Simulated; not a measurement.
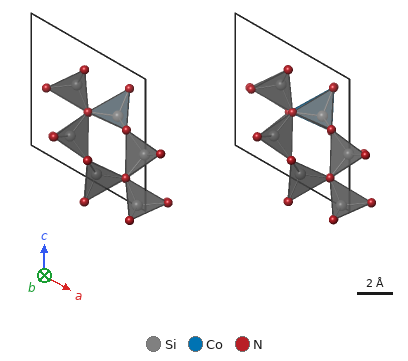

Two geometries of a defect cell of composition Si17CoN24 (cell charge −2), drawn at one scale. One is the start of a relaxation, the other its converged end. Style: polyhedral. Shown: the cell of the calculation, reduced to other axes (origin shifted), along the b axis. Lengths and directions refer to the drawn axes.

Theory: DFT, PBEsol, PAW, plane waves. (plane-wave cutoff 420 eV; k-point mesh 1 × 1 × 1; mesh shifted by (0.25, 0.25, 0.25); collinear spin; atoms relaxed in a fixed cell; force threshold 0.03 eV/Å; at most 80 steps)

Q: Which of the two is the end point?

A: The right one is the relaxed one. The atoms of the start lie slightly off their symmetric places, so part of the fall in energy undoes that. Over 5 geometry steps the energy falls by 2.505 eV per cell of the calculation. The largest force component goes from 5.4 to 0.028 eV/Å. The largest move is that of an N atom, 0.18 Å roughly along [−2 0 −1]. Largest moves by element: N 0.18 Å, Co 0.10 Å, Si 0.08 Å. The lattice vectors keep their values. Some distances before and after: Co–N 1.717 → 1.903 Å, Co–N 1.738 → 1.900 Å, Co–N 1.710 → 1.850 Å, N–Si 1.805 → 1.673 Å. Bond angles that change, for instance: Si–N–Si 121.7° → 132.2°, Si–N–Si 123.2° → 132.4°, Si–N–Si 119.5° → 127.3°.

Limits of the set-up: the periodic images lie only 7.6 Å apart, so the values are limited by the cell's size; the cell is charged, on a uniform background, and energies carry no finite-size correction.

Timing: the PBEsol relaxation behind this (42 atoms in its input) took 38 s (wall time) on 7 threads of Arm Neoverse V2. Command: `dft run in.yaml --threads 7 --pin off --max-ram 13300MiB --runs-dir r --events-out ev --progress --plain`. The host was shared with other jobs. The program was a development build.
